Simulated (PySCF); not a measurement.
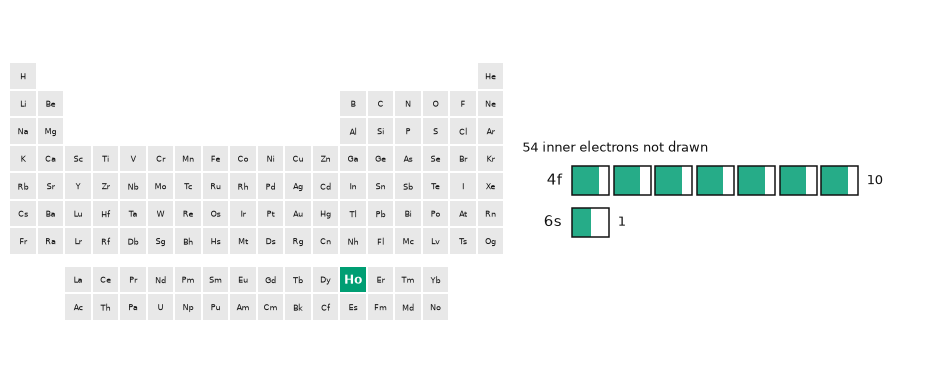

Left, the place of holmium in the periodic table; right, the outer shells of the nominal configuration: a box for each of the 2l + 1 orbitals, shaded by the share of the shell that is filled, with the electron count at the right.

## Atomic calculation, with input and output: Ho²⁺

Ho²⁺, configuration 1s2 2s2 2p6 3s2 3p6 3d10 4s2 4p6 4d10 4f10 5s2 5p6 6s1, multiplicity 4. Computed at this level: unrestricted M06-2X, x2c-TZVPPall, spin-free X2C-1e, Gaussian nucleus (PySCF).

Input:
```python
from pyscf import gto, scf, dft, mp, cc
import basis_set_exchange as bse
mol = gto.M(atom="Ho 0 0 0", charge=2, spin=3, symmetry="D2h",
            basis=gto.basis.parse(bse.get_basis("x2c-TZVPPall", elements=["Ho"], fmt="nwchem")),
            nucmod="G")
mf = dft.UKS(mol, xc="M062X").sfx2c1e()
mf.irrep_nelec = {'Ag': (9, 10), 'B1g': (2, 2), 'B2g': (2, 2), 'B3g': (2, 2), 'Au': (1, 0), 'B1u': (6, 4), 'B2u': (6, 6), 'B3u': (6, 5)}
mf.kernel()
```

The script is an equivalent of what the driver set up; the driver started from orbitals of its own, so the log can be shorter than this script's would be, and it computed the properties (radii, ⟨L²⟩, response) afterwards. It held the occupations shell by shell, which the script's counts by irreducible representation don't always enforce.

Log (extracts):
```
damping factor = 0
level_shift factor = 0
DIIS = <class 'pyscf.scf.diis.CDIIS'>
diis_start_cycle = 1
diis_space = 10
diis_damp = 0
SCF conv_tol = 1e-09
SCF conv_tol_grad = None
number electrons alpha = 34  beta = 31
XC functionals = M062X
    Y. Zhao and D. G. Truhlar.,  Theor. Chem. Acc. 120, 215 (2008)
    Y. Zhao and D. G. Truhlar.,  Theor. Chem. Acc. 120, 215 (2008)
cycle= 1 E= -12616.3446587847  delta_E= -0.0289  |g|= 0.144  |ddm|= 0.348
cycle= 2 E= -12616.3434469628  delta_E= 0.00121  |g|= 0.193  |ddm|= 0.161
cycle= 3 E= -12616.3463713111  delta_E= -0.00292  |g|= 0.00484  |ddm|= 0.0658
cycle= 4 E= -12616.3463743441  delta_E= -3.03e-06  |g|= 0.00165  |ddm|= 0.00632
cycle= 5 E= -12616.3463747837  delta_E= -4.4e-07  |g|= 0.000232  |ddm|= 0.00186
cycle= 6 E= -12616.3463748778  delta_E= -9.41e-08  |g|= 8.72e-05  |ddm|= 0.00113
cycle= 7 E= -12616.3463749473  delta_E= -6.95e-08  |g|= 3.33e-05  |ddm|= 0.00161
cycle= 8 E= -12616.346374956  delta_E= -8.76e-09  |g|= 1.14e-05  |ddm|= 0.000751
cycle= 9 E= -12616.3463749564  delta_E= -3.84e-10  |g|= 1.04e-05  |ddm|= 2.36e-05
converged SCF energy = -12616.3463749564  <S^2> = 4.7538921  2S+1 = 4.4738762
```

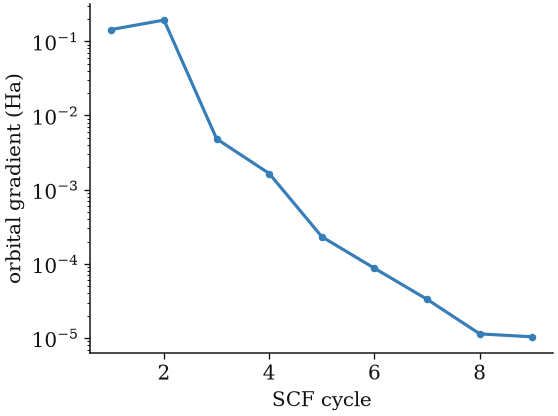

Convergence: orbital gradient against the SCF cycle. The residual falls almost steadily, with no more than small rises or pauses. It goes from 0.14 to 1.0×10⁻⁵ in 9 steps.

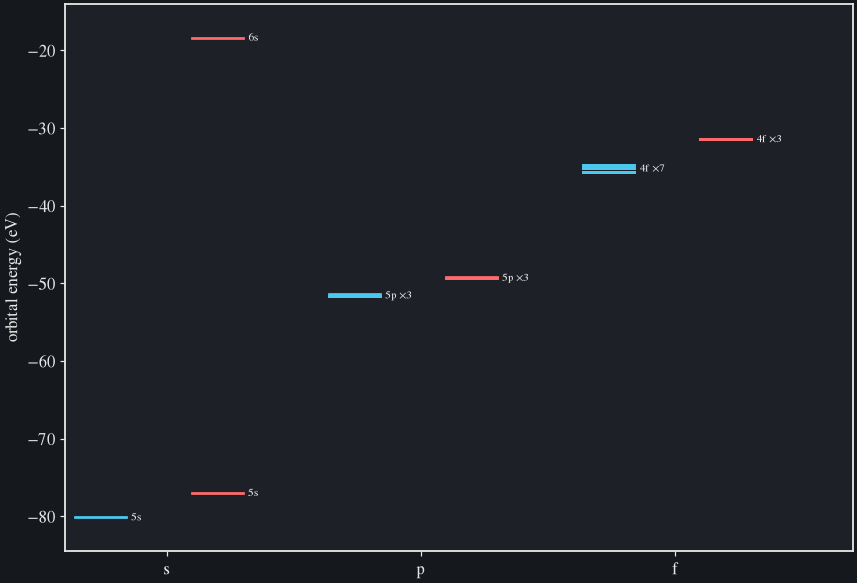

Orbital energies of the mean field, from the top down to −80.1 eV, by angular momentum, α spin at the left of each column and β at the right; ×n counts the orbitals under one label. The highest filled orbital is 6s β at −18.4 eV, the lowest empty one f β at −14.8 eV.

Summary:

| quantity | value |
| --- | --- |
| outcome | converged |
| total energy | −12616.3464 hartree |
| ⟨S²⟩ | 4.754 |
| ⟨L²⟩ | 34.01 |
| SCF iterations | 9 |
| hardware | 1 CPU thread, shared host |
| CPU time | 14 s (integrals apart) |

Remarks:

This is not the ground configuration of the species. ⟨S²⟩ is 4.75 where a pure state of this multiplicity has 3.75, so the determinant is spin-contaminated. ⟨L²⟩ departs from that of the intended term, so the determinant mixes terms.
